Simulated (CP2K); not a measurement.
**Si2H5O (SMILES O[SiH][SiH3]) at AM1**

What is the vertical electron affinity of Si2H5O at AM1? 

The results are computed with CP2K 2026.2.

6 further runs of the same task are left out: 1 that didn't finish, 5 set aside as unsound or not needed.

## 1. Starting point

Si2H5O: 8 atoms, total charge 0, spin state doublet. As SMILES, `O[SiH][SiH3]`. The shape is that of a PBE0-D4/def2-TZVP optimisation. This is one conformer, not always the lowest.

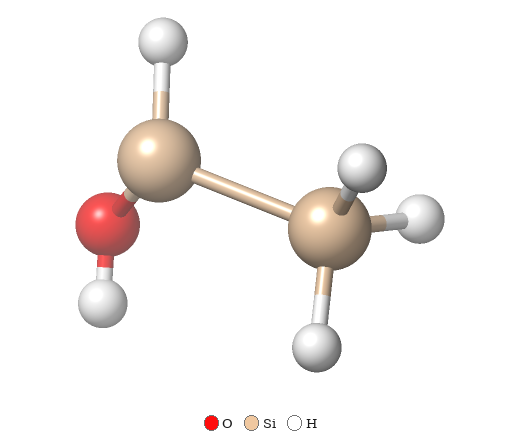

Viewed from a chosen angle; oxygen red, silicon light orange, hydrogen white.

## 2. A single-point energy at AM1

File molecule.xyz:

```xyz
8

O     -0.929000     0.938400    -1.717100
Si     0.090400     1.134000    -0.425000
Si     0.314200    -0.774200     0.917600
H     -1.805900     0.598400    -1.530300
H      1.378700     1.582300    -1.024400
H      1.190000    -0.426800     2.069000
H      0.883900    -1.960400     0.216700
H     -1.030200    -1.148700     1.437600
```

File calc.inp:

```
&GLOBAL
   PROJECT_NAME calc
   RUN_TYPE ENERGY
   PRINT_LEVEL MEDIUM
&END GLOBAL

&FORCE_EVAL
   METHOD QS
   &DFT
      MULTIPLICITY 2
      UNRESTRICTED_KOHN_SHAM T
      # Quickstep
      &QS
         METHOD AM1
         EPS_DEFAULT 1.0E-10
         &SE
            &COULOMB
               CUTOFF [angstrom] 50
               RC_RANGE [angstrom] 0
            &END COULOMB
            &EXCHANGE
               CUTOFF [angstrom] 50
               RC_RANGE [angstrom] 0
            &END EXCHANGE
         &END SE
      &END QS
      # no periodic images
      &POISSON
         PERIODIC NONE
         POISSON_SOLVER ANALYTIC
      &END POISSON
      &SCF
         SCF_GUESS ATOMIC
         EPS_SCF 1.0E-07
         MAX_SCF 40
         &OT
            MINIMIZER DIIS
            PRECONDITIONER FULL_ALL
         &END OT
         &OUTER_SCF
            EPS_SCF 1.0E-07
            MAX_SCF 8
         &END OUTER_SCF
      &END SCF
      # extra output
      &PRINT
         &MOMENTS
            PERIODIC F
            REFERENCE COM
            MAX_MOMENT 1
         &END MOMENTS
         &MO_CUBES
            NLUMO 1
            NHOMO -1
            WRITE_CUBE F
         &END MO_CUBES
         &HIRSHFELD OFF
         &END HIRSHFELD
      &END PRINT
   &END DFT
   &SUBSYS
      &CELL
         ABC 13.2 13.5 13.8
         PERIODIC NONE
      &END CELL
      &TOPOLOGY
         COORD_FILE_NAME molecule.xyz
         COORD_FILE_FORMAT XYZ
         &CENTER_COORDINATES
         &END CENTER_COORDINATES
      &END TOPOLOGY
   &END SUBSYS
&END FORCE_EVAL
```

Started as:

```sh
$ OMP_NUM_THREADS=1 cp2k.psmp -i calc.inp > calc.out 2>&1
```

Output, cut to the lines that bear on the results:

```text
CP2K| version string:                                       CP2K version 2026.2
[...]
 GLOBAL| Method name                                                        CP2K
[...]
 GLOBAL| Run type                                                         ENERGY
[...]
                             - Atoms:                                          8
[...]
                             - Spherical basis functions:                     17
[...]
 Number of electrons:                                                         10
[...]
     1 OT DIIS     0.15E+00    0.0     0.26207721       -17.1495229929 -1.71E+01
[...]
    12 OT DIIS     0.15E+00    0.0     0.00000007       -20.4263308660 -5.68E-12
  *** SCF run converged in    12 steps ***
  Core-core repulsion energy [eV]:                            787.12044852187944
  Core Hamiltonian energy [eV]:                              -879.98439230227825
  Two-electron integral energy [eV]:                         -925.92957238950589
  Electronic energy [eV]:                                   -1342.94917849703120
  Total energy [eV]:                                         -555.82872997515176
  Atomic reference energy [eV]:                               554.36511315234634
  Heat of formation [kcal/mol]:                               -33.75180842402646
[...]
 SE_DIPOLE| Moment [Debye]          1.03094940      -0.46690172      -0.52463614
 SE_DIPOLE| Derivative [a.u.]       0.00000000       0.00000000       0.00000000
 *** WARNING in qs_scf_post_se.F:140 :: Printing of MO cube files not ***
 *** implemented for Semi-Empirical method.                           ***
 ENERGY| Total FORCE_EVAL ( QS ) energy [hartree]            -20.426330865978017
[...]
```

Run time: 2.1 s. Hardware: 1 thread of Intel Xeon at 2.70GHz, shared host; peak memory 0.19 GiB.

## 3. The singlet anion at the same level

molecule.xyz is that of step 2.

File mol.inp:

```
&GLOBAL
  PROJECT_NAME mol
  RUN_TYPE ENERGY
  PRINT_LEVEL MEDIUM
&END
&FORCE_EVAL
  METHOD QUICKSTEP
  &DFT
    CHARGE -1
    MULTIPLICITY 1
    &QS
      METHOD AM1
      EPS_DEFAULT 1.0E-10
      &SE
        &COULOMB
          CUTOFF [angstrom] 50
          RC_RANGE [angstrom] 0
        &END
        &EXCHANGE
          CUTOFF [angstrom] 50
          RC_RANGE [angstrom] 0
        &END
      &END
    &END
    ! cluster boundary conditions
    &POISSON
      PERIODIC NONE
      POISSON_SOLVER ANALYTIC
    &END
    &SCF
      SCF_GUESS ATOMIC
      EPS_SCF 1.0E-07
      MAX_SCF 40
      &OT ON
        MINIMIZER DIIS
        PRECONDITIONER FULL_ALL
      &END
      &OUTER_SCF
        EPS_SCF 1.0E-07
        MAX_SCF 8
      &END
    &END
    &PRINT
      &MOMENTS
        PERIODIC F
        REFERENCE COM
        MAX_MOMENT 1
      &END
      &MO_CUBES
        NLUMO 1
        NHOMO -1
        WRITE_CUBE F
      &END
      &HIRSHFELD OFF
      &END
    &END
  &END
  &SUBSYS
    &CELL
      ABC [angstrom] 13.2 13.5 13.8
      PERIODIC NONE
    &END
    &TOPOLOGY
      COORD_FILE_NAME molecule.xyz
      COORD_FILE_FORMAT XYZ
      &CENTER_COORDINATES
      &END
    &END
  &END
&END
```

Started as:

```sh
$ OMP_NUM_THREADS=1 cp2k.psmp mol.inp > mol.out
```

Output, cut to the lines that bear on the results:

```text
CP2K| version string:                                       CP2K version 2026.2
[...]
 GLOBAL| Method name                                                        CP2K
[...]
 GLOBAL| Run type                                                         ENERGY
[...]
                             - Atoms:                                          8
[...]
                             - Spherical basis functions:                     17
[...]
 Number of electrons:                                                         20
[...]
     1 OT DIIS     0.15E+00    0.0     0.50918004       -17.2624068885 -1.73E+01
[...]
     8 OT DIIS     0.15E+00    0.0     0.00000009       -20.4648184062 -3.19E-12
  *** SCF run converged in     8 steps ***
  Core-core repulsion energy [eV]:                            787.12044852187944
  Core Hamiltonian energy [eV]:                              -903.11003437733120
  Two-electron integral energy [eV]:                         -881.77288670194514
  Electronic energy [eV]:                                   -1343.99647772830372
  Total energy [eV]:                                         -556.87602920642439
  Atomic reference energy [eV]:                               554.36511315234634
  Heat of formation [kcal/mol]:                               -57.90310435460113
[...]
 SE_DIPOLE| Moment [Debye]          0.92272103       2.89325183      -0.31796624
 SE_DIPOLE| Derivative [a.u.]       0.00000000       0.00000000       0.00000000
 *** WARNING in qs_scf_post_se.F:140 :: Printing of MO cube files not ***
 *** implemented for Semi-Empirical method.                           ***
 ENERGY| Total FORCE_EVAL ( QS ) energy [hartree]            -20.464818406221958
[...]
```

It took 1.7 s on 1 thread of Intel Xeon at 2.70GHz, shared host; peak memory 0.19 GiB.

## 4. Results

Level: AM1.

```
                                         quantity           value
                     doublet Si2H5O: total energy    -20.42633 Eh
                    doublet Si2H5O: dipole moment          1.25 D
                doublet Si2H5O: heat of formation  -33.8 kcal/mol
                      singlet anion: total energy    -20.46482 Eh
                 singlet anion: heat of formation  -57.9 kcal/mol
vertical electron affinity (to the singlet anion)        1.047 eV
```

In words: At fixed nuclei the extra electron is bound by 1.05 eV (101 kJ/mol). A minimal valence basis can't be trusted even for the sign of an electron affinity.
